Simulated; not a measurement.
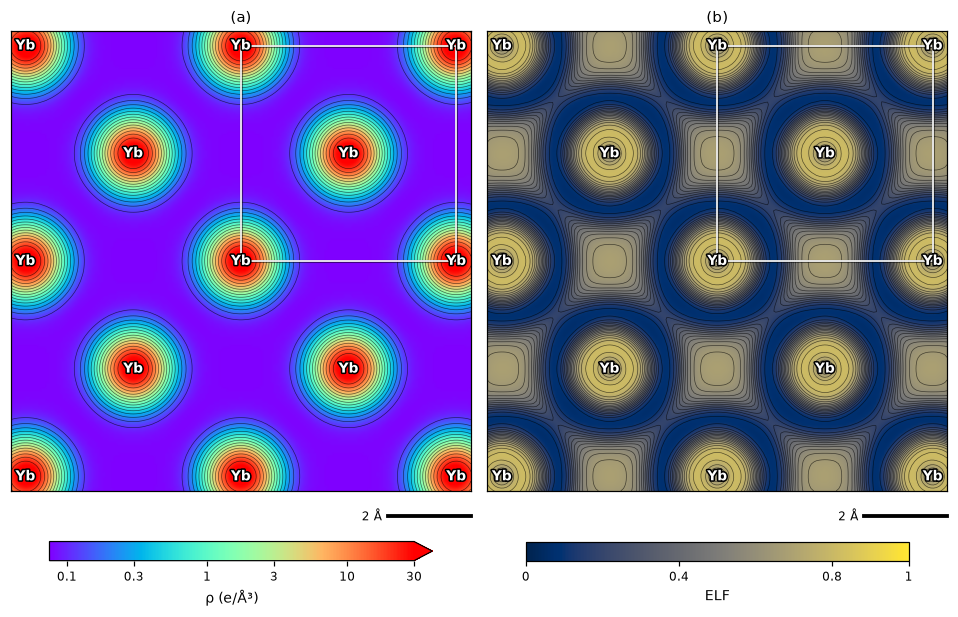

Figure 1: Yb. (a) valence pseudo-density; (b) electron localisation function on the (100) plane of the conventional cell.

Space group Fm-3m; computed without spin polarisation; no Hubbard U on the f states and no spin–orbit coupling.

All numbers below come from DFT r2SCAN, scalar-relativistic, plane waves, PAW.

**Interpret the plot.**

The plane passes through Yb nuclei. Yb–Yb (3.68 Å): ρ is about 0.08 e/Å³ halfway; the ELF is about 0.20 at the midpoint: no shared electron pair shows on this line. Between the atoms the lowest density in this plane is 0.08 e/Å³. The features right at Yb lie inside the PAW spheres, where the map follows smoothed inner orbitals and isn't to be read closely.

The r2SCAN cell relaxation behind this took 5.6 s (wall time) on 4 threads of Intel Xeon Platinum 8259CL (Skylake/Cascade Lake), with a peak memory of 0.55 GiB. The host was shared, so the time is rough. The program was a development build.
